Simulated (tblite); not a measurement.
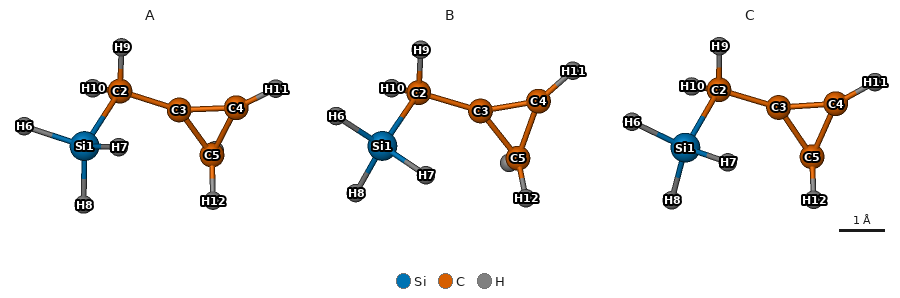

3 geometries from one relaxation of C4H8Si, in shuffled order. A ball-and-stick model, seen at a tilt.

The calculation used GFN2-xTB geometry optimisation, gas phase (tblite). 

Question: Put them in the order of the run, from the start to the converged end.

Answer: B, C, A. They are steps 0, 36, 75, at +31.8 kJ/mol, +1.59 kJ/mol relative to the last. After 75 geometry steps the energy has fallen by 31.8 kJ/mol. The largest move after the best rigid fit is that of an H atom, 0.80 Å. Largest moves by element: H 0.80 Å, C 0.25 Å, Si 0.13 Å. Near-neighbour distances that change, for instance: C–Si 1.855 → 1.916 Å, C–C 1.500 → 1.457 Å, C–C 1.334 → 1.301 Å, H–Si 1.486 → 1.463 Å. Among the angles between lasting bonds that change: C–C–H 111.0° → 119.7°, C–C–H 151.6° → 144.1°, C–C–H 145.1° → 151.6°. Among other motions, torsion angles change about C–Si by about 30°.

The GFN2-xTB geometry optimisation behind this (13 atoms in its input) needed 0.27 s of wall time on one thread of Arm Neoverse V2, with a peak memory of 0.18 GiB. The host was shared, so the time is rough.
